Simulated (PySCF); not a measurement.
**Excited-state calculation, with input and output: CH4B2F2**

- system: CH4B2F2, SMILES BCB(F)F
- method: TDDFT wB97X-D/def2-SVPD, vertical, gas phase, core orbitals frozen in the response (PySCF 2.14.0)

The geometry comes from this level: PBE0-D3(BJ)/def2-SVP.

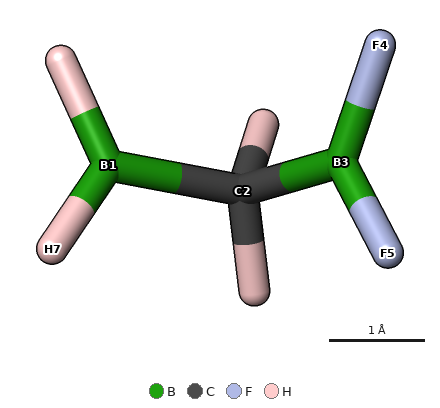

Fig. 1: The structure (stick view, seen at a tilt; atoms are numbered from 1 in the order of the input). Bond lengths as drawn: B–C 1.56 Å, B–F 1.32 Å, B–H 1.21 Å and C–H 1.10 Å.

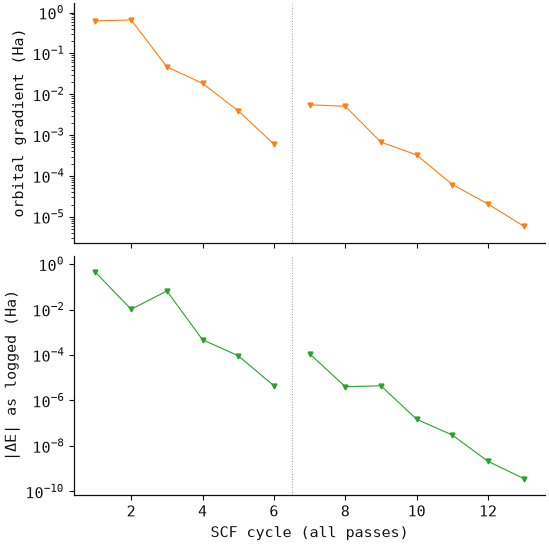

Fig. 2: Convergence of the self-consistent field: orbital gradient and size of the energy change against the SCF cycle. The dotted line marks the change from a coarse to the final integration grid. The first 6 cycles use a coarse grid, the final grid takes over at cycle 7, and the field converges after 13 cycles in all.

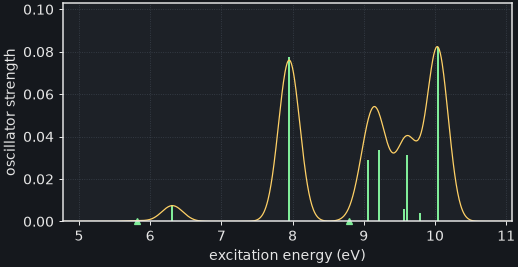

Fig. 3: Computed excitations as sticks (degenerate states added up, dark ones marked on the axis), with a Gaussian envelope of 0.35 eV full width at half maximum, scaled to the tallest. Of the 10 states the lowest lies at 5.81 eV (f = 0.000); the strongest line is at 10.04 eV, or 124 nm (f = 0.082).

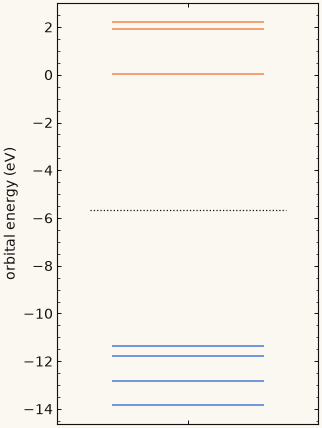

Fig. 4: Orbital energies near the frontier; the dotted line parts filled from empty levels, and levels within 0.02 eV of each other stand side by side. Highest filled −11.36 eV, lowest empty 0.05 eV, 11.41 eV apart.

The input that produced these results follows, with the program's output.

The input
```
{"job": {"kind": "uv", "xc": "wB97X-D", "basis": "def2-SVPD", "ip": true}, "charge": 0, "multiplicity": 1}
B      0.798734     0.560282     0.871179
C      0.466400    -0.270206    -0.403320
B     -1.093140    -0.321308    -0.509824
F     -1.807705    -1.201805     0.168341
F     -1.770567     0.519866    -1.269906
H      0.907132     0.020905     1.947729
H      0.903673     1.763535     0.806665
H      0.817226    -1.309590    -0.305935
H      0.846516     0.213104    -1.315816
```

The first line tells a small driver script what to run in PySCF; the rest is the geometry in Å.

Command:
```bash
OMP_NUM_THREADS=1 python <driver script> task.json out
```

Output
```
coarse grid: 7912 points
cycle   1  E = -289.6120258614  dE =  4.349e-01  |g| = 6.244e-01  |ddm| = 3.631e+00
cycle   2  E = -289.6223068619  dE = -1.028e-02  |g| = 6.599e-01  |ddm| = 1.106e+00
cycle   3  E = -289.6879773944  dE = -6.567e-02  |g| = 4.700e-02  |ddm| = 4.530e-01
cycle   4  E = -289.6884497015  dE = -4.723e-04  |g| = 1.851e-02  |ddm| = 8.519e-02
cycle   5  E = -289.6885426745  dE = -9.297e-05  |g| = 3.942e-03  |ddm| = 3.099e-02
cycle   6  E = -289.6885471269  dE = -4.452e-06  |g| = 6.035e-04  |ddm| = 6.918e-03
final grid: 78320 points
cycle   7  E = -289.7240740987  dE = -1.147e-04  |g| = 5.543e-03  |ddm| = 1.278e-01
cycle   8  E = -289.7240781445  dE = -4.046e-06  |g| = 5.084e-03  |ddm| = 2.156e-02
cycle   9  E = -289.7240825596  dE = -4.415e-06  |g| = 6.746e-04  |ddm| = 3.810e-03
cycle  10  E = -289.7240827091  dE = -1.495e-07  |g| = 3.290e-04  |ddm| = 2.254e-03
cycle  11  E = -289.7240827393  dE = -3.019e-08  |g| = 6.208e-05  |ddm| = 5.870e-04
cycle  12  E = -289.7240827414  dE = -2.111e-09  |g| = 2.077e-05  |ddm| = 1.327e-04
cycle  13  E = -289.7240827418  dE = -3.701e-10  |g| = 5.958e-06  |ddm| = 5.860e-05
converged SCF energy = -289.7240827418

Static polarisability (au): isotropic 40.375, principal 36.540 40.017 44.566

Singlet excitations
state   eV       nm        f      main configurations
  1   5.8110    213.4   0.00037   H->L 0.97
  2   6.3116    196.4   0.00761   H-1->L 0.91
  3   7.9525    155.9   0.07758   H-2->L 0.89
  4   8.7957    141.0   0.00039   H-3->L 0.61, H->L+1 0.11, H->L+2 0.10
  5   9.0598    136.9   0.02899   H->L+1 0.60, H-3->L 0.20, H->L+2 0.14
  6   9.2147    134.6   0.03376   H-1->L+2 0.49, H-1->L+3 0.18, H-1->L+1 0.15
  7   9.5646    129.6   0.00589   H->L+2 0.42, H->L+1 0.17, H-1->L+1 0.12
  8   9.6049    129.1   0.03147   H-1->L+1 0.59, H-1->L+2 0.11
  9   9.7945    126.6   0.00418   H-4->L 0.76
 10  10.0382    123.5   0.08244   H->L+3 0.78, H->L+2 0.12

Triplet excitations (Tamm-Dancoff, eV): 5.2503 5.6912 7.1536 8.4965
Vertical ionisation energy (delta-SCF) = 12.1179 eV
```

Results in brief

| quantity | value |
| --- | --- |
| outcome | converged |
| total energy | −289.724083 hartree |
| HOMO | −11.36 eV |
| LUMO | 0.05 eV |
| dipole moment | 1.57 D |
| mean polarisability | 40.37 a.u. |
| vertical ionisation energy | 12.12 eV |
| lowest singlet excitation | 5.81 eV |
| hardware | 1 CPU thread, shared host |
| wall time | 48 s |
| peak memory | 0.65 GiB |

Hardware: one thread of Arm Neoverse V1. The machine was shared with other jobs.
